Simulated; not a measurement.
# AlH₅O₄Si (SMILES O[SiH2][O][Al]([OH])[OH]): what the fields show

The calculation's input:

```
basis:
  gaussian:
    orbitals: def2-SVPD
crystal:
  periodic: [false, false, false]
  atoms:
    - {symbol: Al, position_ang: [-1.037297, 1.086686, -1.790685]}
    - {symbol: O, position_ang: [1.748676, -0.357158, -0.807805]}
    - {symbol: O, position_ang: [-0.652951, 0.718871, -0.178689]}
    - {symbol: O, position_ang: [-2.581220, 1.401785, -2.392784]}
    - {symbol: O, position_ang: [0.332038, 1.122888, -2.808709]}
    - {symbol: Si, position_ang: [0.812561, 0.219770, 0.431588]}
    - {symbol: H, position_ang: [1.663526, 0.145841, -1.635063]}
    - {symbol: H, position_ang: [0.618485, -0.897559, 1.392549]}
    - {symbol: H, position_ang: [1.438297, 1.391256, 1.115354]}
    - {symbol: H, position_ang: [-3.393328, 1.394886, -1.884695]}
    - {symbol: H, position_ang: [0.323047, 1.313423, -3.748179]}
hamiltonian:
  xc: {name: PBE0}
output:
  forces: true
  orbitals: {seedname: orbitals}
```

Command:

```sh
dft run input.yaml --threads 2 --pin off --max-ram 5220MiB --events-out events.jsonl --progress --plain --runs-dir runs
```

Geometry: PBE0-D4/def2-SVP.

All numbers below come from isolated molecule in a Gaussian basis; Kohn-Sham density functional theory, functional PBE0.

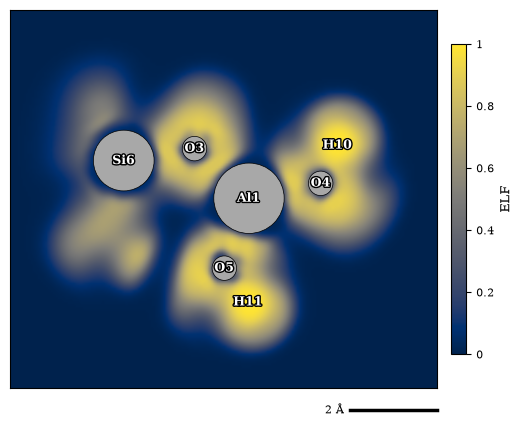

Figure 1. ELF on the plane of atoms O3, Al1 and O5. Grey discs cover the atomic cores.

Q: Describe what can be read from this map.

A: The section cuts through Al, O, Si and H sites. Si–O (1.66 Å): the ELF peaks at about 0.85 between the atoms; a shared but strongly polarised pair. Al–O (1.69 Å): the ELF peaks at about 0.90 in the valence shell of O, 0.6 Å from its nucleus, and is about 0.35 at the midpoint. O–H (0.96 Å): the ELF climbs to about 1 towards the hydrogen, as it does in any bond to H: a covalent bond by its length. The ELF also peaks beside O5, O4 and O3, away from the bonds: lone-pair regions.

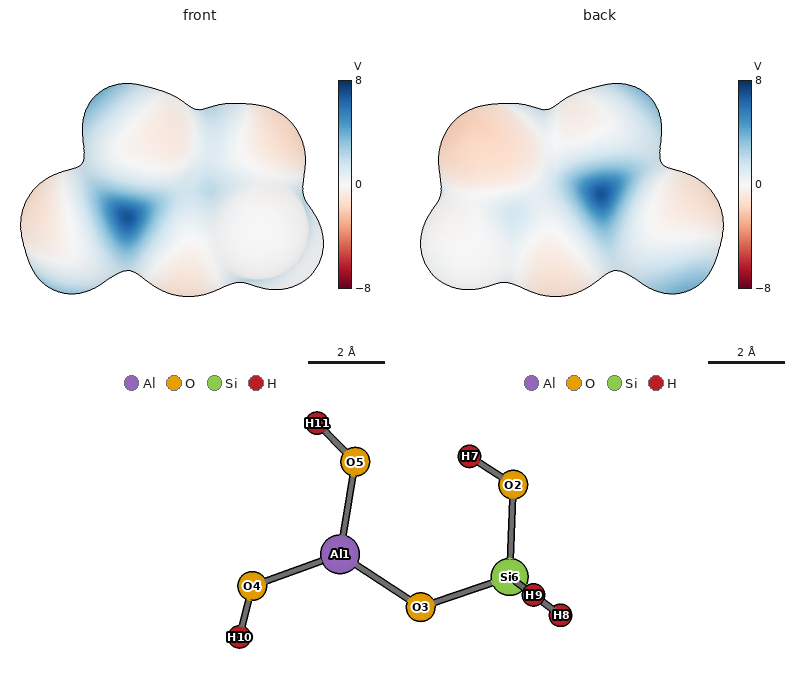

Figure 2. The molecular electrostatic potential painted on the density surface at 0.004 e/bohr³, seen from the front and from behind; the colour scale runs from red (negative) to blue (positive). The bare structure is drawn below in the same view.

Q: Describe the electrostatic potential map.

A: The most negative region (about −1.8 V) lies over O2, the most positive (about +6.4 V) over Al1. O2 is a likely acceptor of a hydrogen bond.

Q: How polar is the molecule by this calculation?

A: Its dipole moment is 2.80 D.

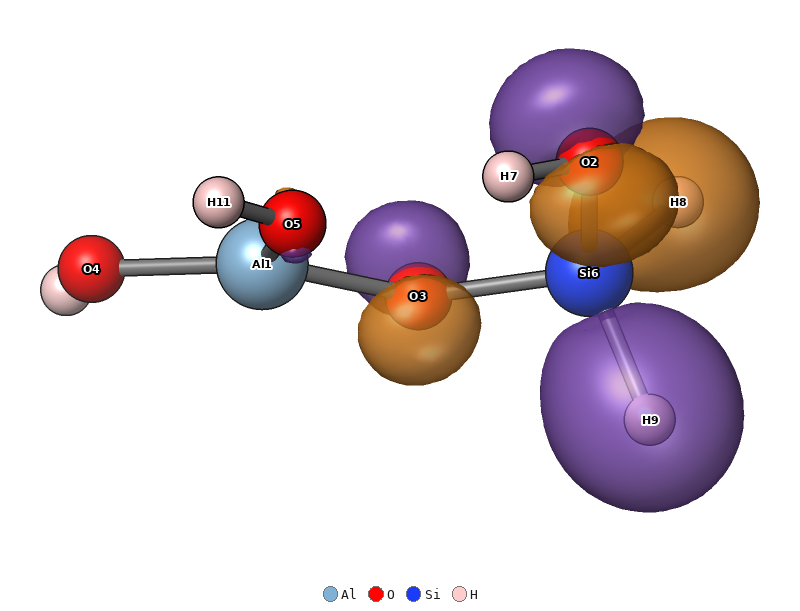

Figure 3. One frontier orbital at ±0.15 Å⁻³ᐟ² (orange and purple are the two phases), seen from one side.

Q: Which orbital is it: HOMO or LUMO?

A: The HOMO, at −8.32 eV. It lies mainly on O2 (about 25 %), Si6 (about 20 %), H9 (about 20 %), H8 (about 15 %) and O3 (about 10 %).

Run time: the run behind this (11 atoms in its input) took 7.8 s of wall time on 2 threads of Arm Neoverse V1. The host was shared with other jobs. The program was a development build.
